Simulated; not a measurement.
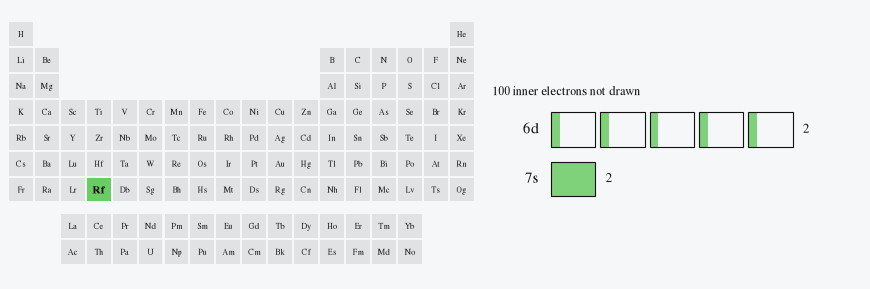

Figure 1. Left, the place of rutherfordium in the periodic table; right, the outer shells as the input fills them: a box for each of the 2l + 1 orbitals, shaded by the share of the shell that is filled, with the electron count at the right.

## Run report: Rf, atomic calculation

Atomic rutherfordium (Rf) in the configuration [Rn] 5f14 6d2 7s2. Computed at this level: scalar-relativistic Kohn-Sham, PBE, spin-unpolarised, spherical densities, finite nucleus (the in-house radial solver).

**Input file**
```
Z 104
configuration [Rn] 5f14 6d2 7s2
relativity scalar-relativistic
functional pbe,pbe
spin unpolarised
nucleus finite rms 5.9532 fm
c 137.035999084
threshold 0.01
max_iterations 87
```

Energies in input and log are in hartree, lengths in bohr (the nuclear radius in fm).

Launched within a batch (the task file carries these settings):
```bash
python <driver script> task.json out
```

**The program's output**
```
1s      1   2.0000       -5793.35868081
2s      1   2.0000       -1138.46198785
2p      1   6.0000        -897.12599389
3s      1   2.0000        -298.33562597
3p      1   6.0000        -233.11358956
3d      1  10.0000        -187.03127606
4s      1   2.0000         -81.29651496
4p      1   6.0000         -60.11048075
4d      1  10.0000         -42.54465800
4f      1  14.0000         -25.24781105
5s      1   2.0000         -19.24335928
5p      1   6.0000         -12.36600006
5d      1  10.0000          -6.22962915
5f      1  14.0000          -0.64360505
6s      1   2.0000          -2.83511783
6p      1   6.0000          -1.22830432
6d      1   2.0000          -0.07900668
7s      1   2.0000          -0.21437256
Etot -38460.88910252202
Ekin 48102.520551598645
Encl -100003.14256713158
Eh 14032.319151041036
Exc -592.5862380301254
err 3.212154161260148e-05
it 11
```

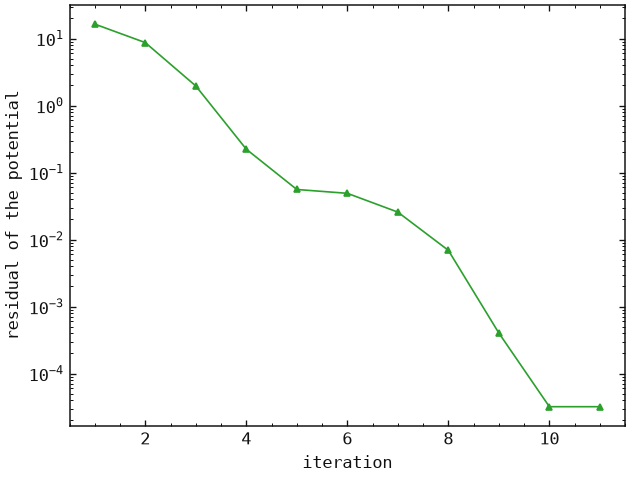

Figure 2. Convergence: residual of the potential against the iteration. The residual falls almost steadily, with no more than small rises or pauses. It goes from 16 to 3.2×10⁻⁵ in 11 steps.

**What the run reported**

| quantity | value |
| --- | --- |
| outcome | converged |
| total energy | −38460.8891 hartree |
| kinetic energy | 48102.5206 hartree |
| electron–nucleus energy | −100003.1426 hartree |
| Hartree energy | 14032.3192 hartree |
| exchange–correlation energy | −592.586238 hartree |
| radius at density 0.001 e/bohr³ | 4.98 bohr |
| SCF iterations | 11 |
| hardware | 1 thread of Arm Neoverse V1, 23 GiB of memory available, shared host |

**What is odd here**

A numerical setting was moved from its usual value: convergence threshold tolx = 0.01. The program ran to the end, and its total energy equals that of the same run with the usual input (−38460.88910 hartree) within 10⁻⁵ hartree, so the oddity leaves no trace in it.

Time and hardware: of two timed runs behind this, the shorter took 0.18 s of wall time and the longer 0.22 s, on one thread of Arm Neoverse V1. The machines were shared, so the times are rough.
